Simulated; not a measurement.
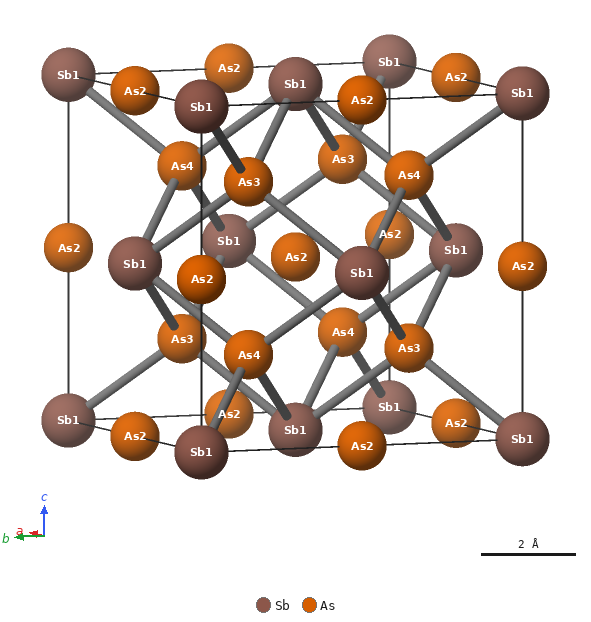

Figure 1. The starting structure (ball-and-stick view of the cell 4 times as large as that of the calculation, set on its symmetry axes, seen at an oblique angle; atoms are numbered from 1 in the order of the input).

## Geometry relaxation, with input and output: SbAs₃ (part 1 of 2)

System: SbAs₃ (Fm-3m, 4 atoms in the cell).
Method: DFT PBE, scalar-relativistic, plane waves, PAW, no spin polarisation.

The structure was made by swapping elements on the sites of another compound; it need not be a known phase. It belongs to a series of runs on one base structure; here: BiF3 (D0_3) type (Fm-3m, No. 225). Figures and captions count atoms from 1; the log counts them from 0 in places.

The program's output
```
Engine: dft, aarch64-unknown-linux-gnu
Pseudopotentials: kind: paw
Pseudopotential: Sb, paw, valence charge 15, recommended cutoff 420 eV (normal), Sb.paw
Pseudopotential: As, paw, valence charge 15, recommended cutoff 420 eV (normal), As.paw
Functional definition: PBE
  parameter kappa = 0.804
  parameter beta = 0.06672455060314922
  exchange = pbe_x(kappa = kappa, mu = beta*pi^2/3)
  correlation = pbe_c(beta = beta)
Crystal: 4 atoms, lattice volume = 103.121 Å³
Basis set: ecut = 420 eV, 1989 PW (Γ), exchange–correlation on 72×72×72 points (8 copies of the dense FFT grid, shifted against one another)
Bands: 36, of which v1, the nominal top of the filled ones, is band 30 counted from 1 (29 counted from 0)
Symmetry: 48 space group operations
Space group: Fm-3m (ITA 225), of the structure as read, at distance tolerance 4.7e-5 Å
k-points: 8 of 64
Non-local potential: Sb, projectors of the file, l = 0: 2, l = 1: 2, l = 2: 2, l = 3: 2
Non-local potential: As, projectors of the file, l = 0: 2, l = 1: 2, l = 2: 3, l = 3: 1
PAW form: soft (Blöchl's): semilocal exchange-correlation on the pseudo side does not see the compensation charge
PAW one-centre angular grid: Sb, 590 points (default); XC on 64 Gauss nodes
PAW one-centre angular grid: As, 590 points (default); XC on 64 Gauss nodes
Initial density: superposition of atomic densities (neutral atoms: chi_scale 0, normalization atom), corrected by the library's trained network
Initial wavefunctions: pseudopotential atomic-orbital guess
Functional: x = pbe(κ = 0.804, μ = 0.2195149727645171), c = pbe(β = 0.06672455060314922)
SCF iter   1: F=—  HF=-21050.661549 eV  |F-HF|=—  |Δ(HF+E_count)|=         —  Δρ=2.52e-3  dr2=1.61e-2  ethr=1.77e-3  ⟨swp⟩=6.9  Hψ=1092  notcnv=0
preconditioner: auto → Kerker (q_TF=auto, 2.493 Å⁻¹)  [metal: Δε(μ)=0.064 eV  Ē_g=7.271 eV  σ=0.100 eV  W_gap=0.33  n_scr=26 (ndim 8)  ℏωp=16.4 eV  f_vac=0.000  D(μ)=6.52/eV (n_scr^D=64)]
SCF iter   2: F=—  HF=-21050.658817 eV  |F-HF|=—  |Δ(HF+E_count)|=   2.73e-3  Δρ=1.64e-3  dr2=6.90e-3  ethr=2.68e-5  ⟨swp⟩=1.9  Hψ=368  notcnv=0
SCF iter   3: F=—  HF=-21050.658274 eV  |F-HF|=—  |Δ(HF+E_count)|=   5.42e-4  Δρ=3.94e-4  dr2=1.94e-4  ethr=1.15e-5  ⟨swp⟩=2.0  Hψ=517  notcnv=0
SCF iter   4: F=—  HF=-21050.657984 eV  |F-HF|=—  |Δ(HF+E_count)|=   2.91e-4  Δρ=1.60e-4  dr2=1.58e-5  ethr=3.23e-7  ⟨swp⟩=2.0  Hψ=520  notcnv=0
SCF iter   5: F=—  HF=-21050.657992 eV  |F-HF|=—  |Δ(HF+E_count)|=   8.08e-6  Δρ=5.09e-5  dr2=1.50e-6  ethr=2.63e-8  ⟨swp⟩=2.0  Hψ=520  notcnv=0
SCF iter   6: F=—  HF=-21050.657994 eV  |F-HF|=—  |Δ(HF+E_count)|=   2.14e-6  Δρ=1.29e-5  dr2=2.95e-7  ethr=2.49e-9  ⟨swp⟩=2.0  Hψ=520  notcnv=0
SCF iter   7: F=-21050.657994 eV  HF=-21050.657994 eV  |F-HF|=4.27e-8  |Δ(HF+E_count)|=   1.30e-7  Δρ=7.72e-6  dr2=5.33e-8  ethr=1.67e-10  ⟨swp⟩=6.9  Hψ=1190  notcnv=0
SCF 1 converged in 7 iterations: F = -21050.657994 eV  dr2 = 5.33e-8
  greatest PAW one-centre occupation: 0.999 electrons in one spin orbital (limit 2), on the As atom at site 1 (counted from 0), in its partial waves of l = 2
relax step   1: F+E_penalty+E_count = -21050.65799371 eV  Δ(F+E_penalty+E_count) = +0.000e0 eV  max|allowed force component| = 5.421e-19 eV/Å  Δτ_max = 0.0000 Å  P = -9.648 GPa  Ω = 103.121 Å³  (7 SCF iters, dr2 threshold 1.00e-7 eV, accepted)
Crystal: 4 atoms, lattice volume = 88.763 Å³
Basis set: ecut = 420 eV, 1807 PW (Γ), exchange–correlation on 72×72×72 points (8 copies of the dense FFT grid, shifted against one another)
Initial density: handed on by an earlier stage of this run
Initial wavefunctions: those handed on with the density
iter 1 solved again at ethr=7.85e-6 eV; its pass at ethr=3.10e-3 eV (dr2=4.71e-3 eV) is discarded
SCF iter   1: F=—  HF=-21051.311761 eV  |F-HF|=—  |Δ(HF+E_count)|=         —  Δρ=2.14e-3  dr2=4.43e-3  ethr=7.85e-6  ⟨swp⟩=2.0  Hψ=1489  notcnv=0
preconditioner: auto → Kerker (q_TF=auto, 2.556 Å⁻¹)  [metal: Δε(μ)=0.085 eV  Ē_g=8.047 eV  σ=0.100 eV  W_gap=0.41  n_scr=26 (ndim 8)  ℏωp=17.6 eV  f_vac=0.000  D(μ)=3.35/eV (n_scr^D=26)]
SCF iter   2: F=—  HF=-21051.312130 eV  |F-HF|=—  |Δ(HF+E_count)|=   3.69e-4  Δρ=1.37e-3  dr2=1.60e-3  ethr=7.38e-6  ⟨swp⟩=1.0  Hψ=288  notcnv=0
SCF iter   3: F=—  HF=-21051.312541 eV  |F-HF|=—  |Δ(HF+E_count)|=   4.10e-4  Δρ=3.82e-4  dr2=1.37e-4  ethr=2.66e-6  ⟨swp⟩=2.1  Hψ=531  notcnv=0
SCF iter   4: F=—  HF=-21051.312514 eV  |F-HF|=—  |Δ(HF+E_count)|=   2.73e-5  Δρ=1.50e-4  dr2=2.16e-5  ethr=2.28e-7  ⟨swp⟩=2.0  Hψ=487  notcnv=0
SCF iter   5: F=—  HF=-21051.312519 eV  |F-HF|=—  |Δ(HF+E_count)|=   5.84e-6  Δρ=2.24e-5  dr2=4.86e-7  ethr=3.60e-8  ⟨swp⟩=2.1  Hψ=382  notcnv=0
SCF iter   6: F=-21051.312519 eV  HF=-21051.312519 eV  |F-HF|=1.12e-7  |Δ(HF+E_count)|=   2.44e-7  Δρ=1.24e-5  dr2=1.27e-7  ethr=6.67e-10  ⟨swp⟩=5.4  Hψ=1190  notcnv=0
SCF 2 converged in 6 iterations: F = -21051.312519 eV  dr2 = 1.27e-7
relax step   2: F+E_penalty+E_count = -21051.31251903 eV  Δ(F+E_penalty+E_count) = -6.545e-1 eV  max|allowed force component| = 2.891e-18 eV/Å  Δτ_max = 0.0000 Å  P = -3.877 GPa  Ω = 88.763 Å³  energy of the carried Pulay correction = +2.299e-3 eV  (6 SCF iters, dr2 threshold 4.00e-7 eV, accepted)
Crystal: 4 atoms, lattice volume = 81.192 Å³
Basis set: ecut = 420 eV, 1591 PW (Γ), exchange–correlation on 72×72×72 points (8 copies of the dense FFT grid, shifted against one another)
iter 1 solved again at ethr=4.10e-6 eV; its pass at ethr=3.10e-3 eV (dr2=2.46e-3 eV) is discarded
SCF iter   1: F=—  HF=-21051.353426 eV  |F-HF|=—  |Δ(HF+E_count)|=         —  Δρ=1.59e-3  dr2=2.33e-3  ethr=4.10e-6  ⟨swp⟩=2.0  Hψ=1453  notcnv=0
preconditioner: auto → Kerker (q_TF=auto, 2.594 Å⁻¹)  [metal: Δε(μ)=0.045 eV  Ē_g=8.549 eV  σ=0.100 eV  W_gap=0.24  n_scr=26 (ndim 8)  ℏωp=18.4 eV  f_vac=0.000  D(μ)=2.59/eV (n_scr^D=14)]
SCF iter   2: F=—  HF=-21051.353505 eV  |F-HF|=—  |Δ(HF+E_count)|=   7.97e-5  Δρ=1.04e-3  dr2=8.81e-4  ethr=3.88e-6  ⟨swp⟩=1.1  Hψ=316  notcnv=0
SCF iter   3: F=—  HF=-21051.353675 eV  |F-HF|=—  |Δ(HF+E_count)|=   1.70e-4  Δρ=3.03e-4  dr2=7.52e-5  ethr=1.47e-6  ⟨swp⟩=2.1  Hψ=490  notcnv=0
SCF iter   4: F=—  HF=-21051.353655 eV  |F-HF|=—  |Δ(HF+E_count)|=   2.01e-5  Δρ=1.07e-4  dr2=9.31e-6  ethr=1.25e-7  ⟨swp⟩=2.0  Hψ=482  notcnv=0
SCF iter   5: F=-21051.353657 eV  HF=-21051.353657 eV  |F-HF|=2.98e-7  |Δ(HF+E_count)|=   2.34e-6  Δρ=1.58e-5  dr2=1.76e-7  ethr=6.67e-10  ⟨swp⟩=3.5  Hψ=1102  notcnv=0
SCF 3 converged in 5 iterations: F = -21051.353657 eV  dr2 = 1.76e-7
relax step   3: F+E_penalty+E_count = -21051.35365683 eV  Δ(F+E_penalty+E_count) = -4.114e-2 eV  max|allowed force component| = 3.506e-18 eV/Å  Δτ_max = 0.0000 Å  P = +2.777 GPa  Ω = 81.192 Å³  energy of the carried Pulay correction = +3.656e-3 eV  (5 SCF iters, dr2 threshold 4.00e-7 eV, accepted)
Crystal: 4 atoms, lattice volume = 84.189 Å³
Basis set: ecut = 420 eV, 1639 PW (Γ), exchange–correlation on 72×72×72 points (8 copies of the dense FFT grid, shifted against one another)
iter 1 solved again at ethr=7.71e-7 eV; its pass at ethr=3.10e-3 eV (dr2=4.63e-4 eV) is discarded
SCF iter   1: F=—  HF=-21051.375494 eV  |F-HF|=—  |Δ(HF+E_count)|=         —  Δρ=6.67e-4  dr2=4.24e-4  ethr=7.71e-7  ⟨swp⟩=2.0  Hψ=1427  notcnv=0
preconditioner: auto → Kerker (q_TF=auto, 2.579 Å⁻¹)  [metal: Δε(μ)=0.015 eV  Ē_g=8.343 eV  σ=0.100 eV  W_gap=0.08  n_scr=26 (ndim 8)  ℏωp=18.1 eV  f_vac=0.000  D(μ)=2.72/eV (n_scr^D=14)]
SCF iter   2: F=—  HF=-21051.375520 eV  |F-HF|=—  |Δ(HF+E_count)|=   2.56e-5  Δρ=4.39e-4  dr2=1.63e-4  ethr=7.07e-7  ⟨swp⟩=1.1  Hψ=316  notcnv=0
SCF iter   3: F=—  HF=-21051.375558 eV  |F-HF|=—  |Δ(HF+E_count)|=   3.84e-5  Δρ=1.28e-4  dr2=1.39e-5  ethr=2.71e-7  ⟨swp⟩=2.0  Hψ=489  notcnv=0
SCF iter   4: F=—  HF=-21051.375556 eV  |F-HF|=—  |Δ(HF+E_count)|=   2.86e-6  Δρ=4.50e-5  dr2=1.74e-6  ethr=2.31e-8  ⟨swp⟩=2.1  Hψ=487  notcnv=0
SCF iter   5: F=-21051.375556 eV  HF=-21051.375556 eV  |F-HF|=5.18e-8  |Δ(HF+E_count)|=   4.91e-7  Δρ=7.29e-6  dr2=3.97e-8  ethr=6.67e-10  ⟨swp⟩=5.0  Hψ=1084  notcnv=0
SCF 4 converged in 5 iterations: F = -21051.375556 eV  dr2 = 3.97e-8
relax step   4: F+E_penalty+E_count = -21051.37555597 eV  Δ(F+E_penalty+E_count) = -2.190e-2 eV  max|allowed force component| = 2.747e-18 eV/Å  Δτ_max = 0.0000 Å  P = -0.278 GPa  Ω = 84.189 Å³  energy of the carried Pulay correction = +3.106e-3 eV  (5 SCF iters, dr2 threshold 4.00e-7 eV, accepted)
Initial wavefunctions: pseudopotential atomic-orbital guess (no wavefunctions were taken with the density)
iter 1 solved again at ethr=6.47e-8 eV; its pass at ethr=3.10e-3 eV (dr2=3.88e-5 eV) is discarded
SCF iter   1: F=—  HF=-21051.372896 eV  |F-HF|=—  |Δ(HF+E_count)|=         —  Δρ=1.27e-4  dr2=2.50e-6  ethr=6.47e-8  ⟨swp⟩=2.9  Hψ=1775  notcnv=0
preconditioner: auto → Kerker (q_TF=auto, 2.579 Å⁻¹)  [metal: Δε(μ)=0.014 eV  Ē_g=8.344 eV  σ=0.100 eV  W_gap=0.08  n_scr=26 (ndim 8)  ℏωp=18.1 eV  f_vac=0.000  D(μ)=2.72/eV (n_scr^D=14)]
SCF iter   2: F=—  HF=-21051.372895 eV  |F-HF|=—  |Δ(HF+E_count)|=   9.71e-7  Δρ=7.97e-5  dr2=1.77e-6  ethr=4.17e-9  ⟨swp⟩=2.0  Hψ=529  notcnv=0
SCF iter   3: F=—  HF=-21051.372897 eV  |F-HF|=—  |Δ(HF+E_count)|=   1.25e-6  Δρ=3.24e-5  dr2=3.66e-7  ethr=2.95e-9  ⟨swp⟩=2.0  Hψ=312  notcnv=0
SCF iter   4: F=—  HF=-21051.372897 eV  |F-HF|=—  |Δ(HF+E_count)|=   3.78e-8  Δρ=4.39e-6  dr2=9.29e-9  ethr=6.09e-10  ⟨swp⟩=3.0  Hψ=529  notcnv=0
SCF iter   5: F=-21051.372897 eV  HF=-21051.372897 eV  |F-HF|=6.55e-11  |Δ(HF+E_count)|=  7.28e-11  Δρ=4.40e-7  dr2=1.53e-10  ethr=4.27e-12  ⟨swp⟩=4.5  Hψ=1093  notcnv=0
SCF 5 converged in 5 iterations: F = -21051.372897 eV  dr2 = 1.53e-10
relax step   5: F+E_penalty+E_count = -21051.37289673 eV  Δ(F+E_penalty+E_count) = +2.659e-3 eV  max|allowed force component| = 3.036e-18 eV/Å  Δτ_max = 0.0000 Å  P = -0.290 GPa  Ω = 84.189 Å³  stress off target by 2.90e-1 GPa  SCF on the basis re-selected at this cell (its energy is not comparable with the rows above)  (5 SCF iters)
```

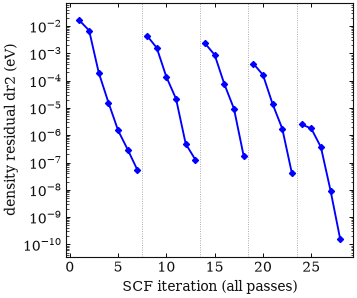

Figure 2. Convergence of the self-consistent field: density residual dr2 against the SCF iteration. The dotted lines part the SCF passes of the relaxation: geometry steps, rejected trials and re-solves on a re-selected basis. The 5 passes take 5 to 7 iterations each, 28 in all.

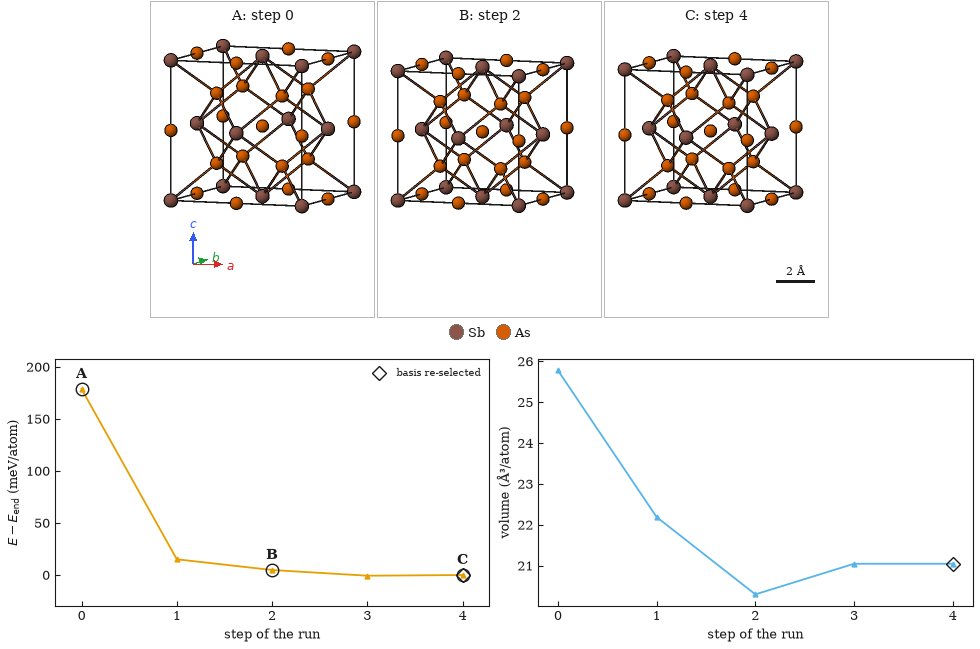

Figure 3. Frames of the relaxation (ball-and-stick view of the cell 4 times as large as that of the calculation, set on its symmetry axes, seen at an oblique angle) above the curves, on which the letters mark them (the first geometry is step 0 here and step 1 in the log).

Time and hardware: the PBE cell relaxation behind this (4 atoms in its input) needed 10 s of wall time on one thread of Arm Neoverse V1, with a peak memory of 0.36 GiB. Command: `dft run input.yaml --threads 1 --pin off --max-ram 2560MiB --backend cpu --events-out ev --progress --plain --runs-dir out`. The host was shared, so the time is rough. The program was a development build.
